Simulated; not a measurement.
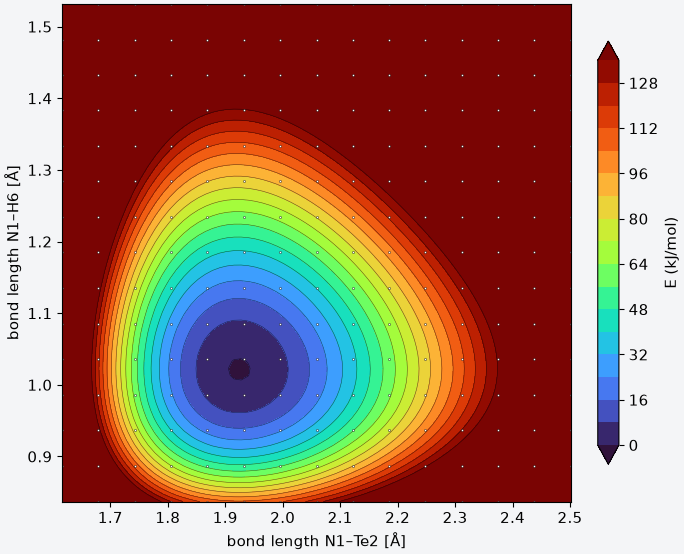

CH2NOTe, SMILES N[Te][C+]=O, charge +1. 
- Coordinates scanned: (1) bond length N1–Te2; (2) bond length N1–H6.
- Nothing is relaxed (all other coordinates rigid).
- The grid has 15 × 15 points.
- Energies are in kJ/mol, from the lowest grid point.
- The reference is spin-restricted, which grows unreliable where a bond is stretched far.
- All numbers below come from RKS SPW92 (LDA)/def2-TZVP.

The picture shows filled contours, dots at the grid points, one colour for all values above the top of the scale. Between grid points the surface is interpolated.

Q: Where is the minimum, and how stiff is the well along each coordinate?

A: The interpolated minimum is at bond length N1–Te2 ≈ 1.924 Å, bond length N1–H6 ≈ 1.021 Å. The curvatures there are about 28 eV/Å² and 42 eV/Å², with a cross term of about 0 eV/Å². Round the minimum the two coordinates are nearly uncoupled. (1 eV is 96.5 kJ/mol.)

Run time: the run behind this (6 atoms in its input) needed 8.7 min on one thread of Intel Xeon Platinum 8375C (Ice Lake). The host was shared with other jobs. The program was a development build.
